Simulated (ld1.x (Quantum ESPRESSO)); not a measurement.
# Ga: pseudopotential generation

System: gallium (Ga, Z = 31), core [Ar], reference valence 3d10 4s1 4p2, valence charge 13.
Method: PAW potential, PBE, fully relativistic, made with ld1.x (Quantum ESPRESSO) 7.5.

### Input
```
 &input
   title='Ga', zed=31., rel=2, dft='PBE', iswitch=3,
   config='[Ar] 3d10 4s1 4p2', rel_dist='average',
   nld=5, rlderiv=2.35, eminld=-4.0, emaxld=5.0, deld=0.02
 /
 &inputp
   pseudotype=3, lpaw=.true., tm=.true., lloc=-2, rcloc=2.05,
   nlcc=.true., new_core_ps=.true., rcore=1.10,
   which_augfun='BESSEL', rmatch_augfun=0.85,
   file_pseudopw='Ga.UPF', file_wfcaegen='ae.wfc', file_wfcncgen='nc.wfc', file_beta='beta', file_chi='chi', file_wfcusgen='us.wfc'
 /
6
4S  1  0   1.00   0.00  1.10  1.40  0.0
4S  1  0   0.00   4.45  1.10  1.40  0.0
4P  2  1   2.00   0.00  1.90  2.15  0.0
4P  2  1   0.00   0.30  1.90  2.15  0.0
3D  3  2  10.00   0.00  0.95  1.05  0.0
3D  3  2   0.00  -0.05  0.95  1.05  0.0
 &test
   configts(1)='3d10 4s1 4p2'
 /
```

Launched with:
```bash
ld1.x < Ga.in > Ga.out
```

### The program's output
```
     Program LD1 v.7.5
     --------------------------- All-electron run ----------------------------

     Ga
     dirac relativistic calculation

     atomic number is 31.00
     dft =PBE   lsd =0 sic =0 latt =0  beta=0.20 tr2=1.0E-14
     Exchange-correlation= PBE
                           (   1   4   3   4   0   0   0)
     mesh =1205 r(mesh) = 101.09016 a.u. xmin = -7.00 dx = 0.01250
     1 Ry =  13.60569312 eV, c = 137.03599908

     n l j   nl                  e(Ry)          e(Ha)          e(eV)
     Spin orbit split results
     1 0 0.5 1S 1( 2.00)      -751.8185      -375.9092    -10229.0114
     2 0 0.5 2S 1( 2.00)       -92.8798       -46.4399     -1263.6938
     2 1 0.5 2P 1( 2.00)       -82.2335       -41.1168     -1118.8443
     2 1 1.5 2P 1( 4.00)       -80.2009       -40.1005     -1091.1893
     3 0 0.5 3S 1( 2.00)       -11.0259        -5.5129      -150.0144
     3 1 0.5 3P 1( 2.00)        -7.5855        -3.7928      -103.2061
     3 1 1.5 3P 1( 4.00)        -7.3191        -3.6596       -99.5815
     3 2 1.5 3D 1( 4.00)        -1.5661        -0.7831       -21.3084
     3 2 2.5 3D 1( 6.00)        -1.5321        -0.7661       -20.8454
     4 0 0.5 4S 1( 1.00)        -0.7381        -0.3690       -10.0417
     4 1 0.5 4P 1( 0.67)        -0.2527        -0.1264        -3.4383
     4 1 1.5 4P 1( 1.33)        -0.2429        -0.1214        -3.3048
     Averaged results
     1 0     1S 1( 2.00)      -751.8185      -375.9092    -10229.0114
     2 0     2S 1( 2.00)       -92.8798       -46.4399     -1263.6938
     2 1     2P 1( 6.00)       -80.8785       -40.4392     -1100.4076
     3 0     3S 1( 2.00)       -11.0259        -5.5129      -150.0144
     3 1     3P 1( 6.00)        -7.4079        -3.7040      -100.7897
     3 2     3D 1(10.00)        -1.5457        -0.7729       -21.0306
     4 0     4S 1( 1.00)        -0.7381        -0.3690       -10.0417
     4 1     4P 1( 2.00)        -0.2462        -0.1231        -3.3493

     final scf error:  3.6E-15 reached in  36 iterations

     Etot =   -3887.560884 Ry,   -1943.780442 Ha,  -52892.960379 eV

     Ekin =    3964.753603 Ry,    1982.376801 Ha,   53943.220830 eV
     Encl =   -9376.367361 Ry,   -4688.183680 Ha, -127571.976916 eV
     Eh   =    1675.011591 Ry,     837.505795 Ha,   22789.693678 eV
     Exc  =    -150.958717 Ry,     -75.479358 Ha,   -2053.897972 eV

     normalization and overlap integrals

     s(1S/1S) =  1.000000  <r> =   0.0486  <r2> =    0.0032  r(max) =   0.0319
     s(2S/2S) =  1.000000  <r> =   0.2176  <r2> =    0.0559  r(max) =   0.1833
     s(2P/2P) =  1.000000  <r> =   0.1883  <r2> =    0.0436  r(max) =   0.1446
     s(2P/2P) =  1.000000  <r> =   0.1918  <r2> =    0.0451  r(max) =   0.1482
     s(3S/3S) =  1.000000  <r> =   0.6517  <r2> =    0.4906  r(max) =   0.5647
     s(3P/3P) =  1.000000  <r> =   0.6718  <r2> =    0.5326  r(max) =   0.5647
     s(3P/3P) =  1.000000  <r> =   0.6826  <r2> =    0.5497  r(max) =   0.5718
     s(3D/3D) =  1.000000  <r> =   0.8028  <r2> =    0.8425  r(max) =   0.5305
     s(3D/3D) =  1.000000  <r> =   0.8090  <r2> =    0.8563  r(max) =   0.5371
     s(4S/4S) =  1.000000  <r> =   2.2937  <r2> =    6.1060  r(max) =   1.8748
     s(4P/4P) =  1.000000  <r> =   3.1743  <r2> =   12.0611  r(max) =   2.4376
     s(4P/4P) =  1.000000  <r> =   3.2333  <r2> =   12.5143  r(max) =   2.4683

     ------------------------ End of All-electron run ------------------------

     --------------------- Generating PAW atomic setup --------------------

      Generating local potential from pseudized AE potential:
      Matching radius rcloc =   2.0500
      Enforcing V''(0)=0 (lloc=-2)

      Local pseudo, rcloc= 2.046 Estimated cut-off energy=     7.51 Ry

      Computing core charge for nlcc:

       r > 1.11 : true rho core
      Core charge pseudized with two Bessel functions
      Integrated core pseudo-charge :   7.52

     Fully relativistic calculation: |psi|^2

     Wfc 4S LC norm =  0.99994646 SC norm =  0.00005056 missing  0.00000298
     Speed at rcutus      0.978 a.u.,  v/c =  0.007133,  (v/c)^2 =  0.00005088

     Wfc 4P LC norm =  0.99997218 SC norm =  0.00002761 missing  0.00000020
     Speed at rcutus      0.592 a.u.,  v/c =  0.004319,  (v/c)^2 =  0.00001865

     Wfc 4P LC norm =  0.99997316 SC norm =  0.00002170 missing  0.00000514
     Speed at rcutus      0.586 a.u.,  v/c =  0.004273,  (v/c)^2 =  0.00001826

     Wfc 3D LC norm =  0.99965227 SC norm =  0.00034771 missing  0.00000002
     Speed at rcutus      1.633 a.u.,  v/c =  0.011920,  (v/c)^2 =  0.00014208

     Wfc 3D LC norm =  0.99965600 SC norm =  0.00034373 missing  0.00000026
     Speed at rcutus      1.646 a.u.,  v/c =  0.012009,  (v/c)^2 =  0.00014422
      Wfc-us  4S rcutus= 1.406  Estimated cut-off energy=    60.01 Ry
      Wfc-us  4S rcutus= 1.406  Estimated cut-off energy=    26.76 Ry
      Wfc-us  4P rcutus= 2.151  Estimated cut-off energy=    15.88 Ry
      Wfc-us  4P rcutus= 2.151  Estimated cut-off energy=    15.84 Ry
      Wfc-us  4P rcutus= 2.151  Estimated cut-off energy=    16.77 Ry
      Wfc-us  4P rcutus= 2.151  Estimated cut-off energy=    16.69 Ry
      Wfc-us  3D rcutus= 1.042  Estimated cut-off energy=   106.78 Ry
      Wfc-us  3D rcutus= 1.042  Estimated cut-off energy=   106.72 Ry
      Wfc-us  3D rcutus= 1.042  Estimated cut-off energy=   120.44 Ry
      Wfc-us  3D rcutus= 1.042  Estimated cut-off energy=   119.67 Ry

     Required augmentation: BESSEL   radius:    0.850000
     Suggested rho cutoff for augmentation: 136.45 Ry

     Estimated PAW energy = -277.362856 Ryd

     The PAW screened D coefficients
    -4.65137    -1.17534     0.00000     0.00000     0.00000     0.00000
     0.00000     0.00000     0.00000     0.00000
    -1.17534     0.42487     0.00000     0.00000     0.00000     0.00000
     0.00000     0.00000     0.00000     0.00000
     0.00000     0.00000     0.11768     0.00000     0.12518     0.00000
     0.00000     0.00000     0.00000     0.00000
     0.00000     0.00000     0.00000     0.11919     0.00000     0.13050
     0.00000     0.00000     0.00000     0.00000
     0.00000     0.00000     0.12518     0.00000     0.13337     0.00000
     0.00000     0.00000     0.00000     0.00000
     0.00000     0.00000     0.00000     0.13050     0.00000     0.14304
     0.00000     0.00000     0.00000     0.00000
     0.00000     0.00000     0.00000     0.00000     0.00000     0.00000
    -8.58004     0.00000    -4.65252     0.00000
     0.00000     0.00000     0.00000     0.00000     0.00000     0.00000
     0.00000    -8.53679     0.00000    -4.64874
     0.00000     0.00000     0.00000     0.00000     0.00000     0.00000
    -4.65252     0.00000    -2.61779     0.00000
     0.00000     0.00000     0.00000     0.00000     0.00000     0.00000
     0.00000    -4.64874     0.00000    -2.62069

     The PAW descreened D coefficients (US)
    -5.86657    -0.60683     0.00000     0.00000     0.00000     0.00000
     0.00000     0.00000     0.00000     0.00000
    -0.60683     0.27119     0.00000     0.00000     0.00000     0.00000
     0.00000     0.00000     0.00000     0.00000
     0.00000     0.00000    -0.36193     0.00000    -0.40125     0.00000
     0.00000     0.00000     0.00000     0.00000
     0.00000     0.00000     0.00000    -0.33088     0.00000    -0.37693
     0.00000     0.00000     0.00000     0.00000
     0.00000     0.00000    -0.40125     0.00000    -0.44472     0.00000
     0.00000     0.00000     0.00000     0.00000
     0.00000     0.00000     0.00000    -0.37693     0.00000    -0.42925
     0.00000     0.00000     0.00000     0.00000
     0.00000     0.00000     0.00000     0.00000     0.00000     0.00000
    -7.33280     0.00000    -3.86765     0.00000
     0.00000     0.00000     0.00000     0.00000     0.00000     0.00000
     0.00000    -7.30644     0.00000    -3.87289
     0.00000     0.00000     0.00000     0.00000     0.00000     0.00000
    -3.86765     0.00000    -2.12400     0.00000
     0.00000     0.00000     0.00000     0.00000     0.00000     0.00000
     0.00000    -3.87289     0.00000    -2.13296

     ------------------- End of pseudopotential generation -------------------

     --------------------------- All-electron run ----------------------------

     Ga
     dirac relativistic calculation

     atomic number is 31.00
     dft = SLA  PW   PBX  PBC   lsd =0 sic =0 latt =0  beta=0.20 tr2=1.0E-14
     Exchange-correlation=  SLA  PW   PBX  PBC
                           (   1   4   3   4   0   0   0)
     mesh =1205 r(mesh) = 101.09016 a.u. xmin = -7.00 dx = 0.01250
     1 Ry =  13.60569312 eV, c = 137.03599908

     n l j   nl                  e(Ry)          e(Ha)          e(eV)
     Spin orbit split results
     1 0 0.5 1S 1( 2.00)      -751.8185      -375.9092    -10229.0114
     2 0 0.5 2S 1( 2.00)       -92.8798       -46.4399     -1263.6938
     2 1 0.5 2P 1( 2.00)       -82.2335       -41.1168     -1118.8443
     2 1 1.5 2P 1( 4.00)       -80.2009       -40.1005     -1091.1893
     3 0 0.5 3S 1( 2.00)       -11.0259        -5.5129      -150.0144
     3 1 0.5 3P 1( 2.00)        -7.5855        -3.7928      -103.2061
     3 1 1.5 3P 1( 4.00)        -7.3191        -3.6596       -99.5815
     3 2 1.5 3D 1( 4.00)        -1.5661        -0.7831       -21.3084
     3 2 2.5 3D 1( 6.00)        -1.5321        -0.7661       -20.8454
     4 0 0.5 4S 1( 1.00)        -0.7381        -0.3690       -10.0417
     4 1 0.5 4P 1( 0.67)        -0.2527        -0.1264        -3.4383
     4 1 1.5 4P 1( 1.33)        -0.2429        -0.1214        -3.3048
     Averaged results
     1 0     1S 1( 2.00)      -751.8185      -375.9092    -10229.0114
     2 0     2S 1( 2.00)       -92.8798       -46.4399     -1263.6938
     2 1     2P 1( 6.00)       -80.8785       -40.4392     -1100.4076
     3 0     3S 1( 2.00)       -11.0259        -5.5129      -150.0144
     3 1     3P 1( 6.00)        -7.4079        -3.7040      -100.7897
     3 2     3D 1(10.00)        -1.5457        -0.7729       -21.0306
     4 0     4S 1( 1.00)        -0.7381        -0.3690       -10.0417
     4 1     4P 1( 2.00)        -0.2462        -0.1231        -3.3493

     final scf error:  3.6E-15 reached in  36 iterations

     Etot =   -3887.560884 Ry,   -1943.780442 Ha,  -52892.960379 eV

     Ekin =    3964.753603 Ry,    1982.376801 Ha,   53943.220830 eV
     Encl =   -9376.367361 Ry,   -4688.183680 Ha, -127571.976916 eV
     Eh   =    1675.011591 Ry,     837.505795 Ha,   22789.693678 eV
     Exc  =    -150.958717 Ry,     -75.479358 Ha,   -2053.897972 eV

     normalization and overlap integrals

     s(1S/1S) =  1.000000  <r> =   0.0486  <r2> =    0.0032  r(max) =   0.0319
     s(2S/2S) =  1.000000  <r> =   0.2176  <r2> =    0.0559  r(max) =   0.1833
     s(2P/2P) =  1.000000  <r> =   0.1883  <r2> =    0.0436  r(max) =   0.1446
     s(2P/2P) =  1.000000  <r> =   0.1918  <r2> =    0.0451  r(max) =   0.1482
     s(3S/3S) =  1.000000  <r> =   0.6517  <r2> =    0.4906  r(max) =   0.5647
     s(3P/3P) =  1.000000  <r> =   0.6718  <r2> =    0.5326  r(max) =   0.5647
     s(3P/3P) =  1.000000  <r> =   0.6826  <r2> =    0.5497  r(max) =   0.5718
     s(3D/3D) =  1.000000  <r> =   0.8028  <r2> =    0.8425  r(max) =   0.5305
     s(3D/3D) =  1.000000  <r> =   0.8090  <r2> =    0.8563  r(max) =   0.5371
     s(4S/4S) =  1.000000  <r> =   2.2937  <r2> =    6.1060  r(max) =   1.8748
     s(4P/4P) =  1.000000  <r> =   3.1743  <r2> =   12.0611  r(max) =   2.4376
     s(4P/4P) =  1.000000  <r> =   3.2333  <r2> =   12.5143  r(max) =   2.4683

     ------------------------ End of All-electron run ------------------------

     Computing logarithmic derivative in   2.36265

       Warning: n=1, l=0 expected 0 nodes, found 1
       Setting wfc to zero for this iteration
       (This warning will only be printed once per wavefunction)

       Warning: n=3, l=2 expected 0 nodes, found 1
       Setting wfc to zero for this iteration
       (This warning will only be printed once per wavefunction)

       Zero norm: self consistency problem; state:  3 (l=  0, j=0.5)
       Zero norm: self consistency problem; state:  3 (l=  0, j=0.5)
       Zero norm: self consistency problem; state:  3 (l=  0, j=0.5)
       Zero norm: self consistency problem; state:  3 (l=  0, j=0.5)
       Zero norm: self consistency problem; state:  1 (l=  2, j=1.5)
       Zero norm: self consistency problem; state:  2 (l=  2, j=2.5)
       Zero norm: self consistency problem; state:  3 (l=  0, j=0.5)

 %%%%%%%%%%%%%%%%%%%%%%%%%%%%%%%%%%%%%%%%%%%%%%%%%%%%%%%%%%%%%%%%%%%%%%%%%%%%%%
     Error in routine new_paw_hamiltonian (1):
     negative rho
 %%%%%%%%%%%%%%%%%%%%%%%%%%%%%%%%%%%%%%%%%%%%%%%%%%%%%%%%%%%%%%%%%%%%%%%%%%%%%%

     stopping ...
```

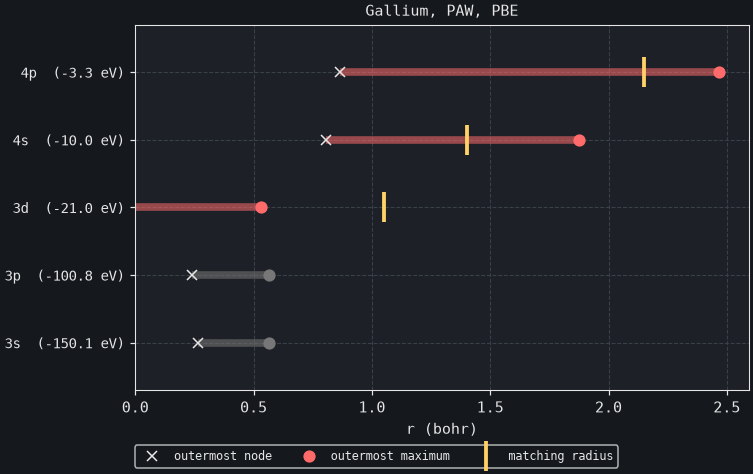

*Outer shells of the all-electron reference atom: each bar runs from the outermost node (or the nucleus) to the outermost maximum of u(r); the tick is the radius chosen for the pseudo-wave. Shells without a tick have no pseudo-wave of their own. Levels, nodes and maxima are from ld1.x, scalar-relativistic.*

- Radii against the shells: 3d: 1.05 bohr, outside the maximum; 4s: 1.40 bohr, between node and maximum; 4p: 2.15 bohr, between node and maximum.

### Outcome

| quantity | value |
| --- | --- |
| outcome | ended with an error |
| hardware | 1 CPU thread, shared host |
| wall time | 0.81 s |

### What went wrong

The generator stopped with the message “new_paw_hamiltonian: negative rho”. In words: the spherical valence density built from the smooth waves and the augmentation charge turned negative at some radius.
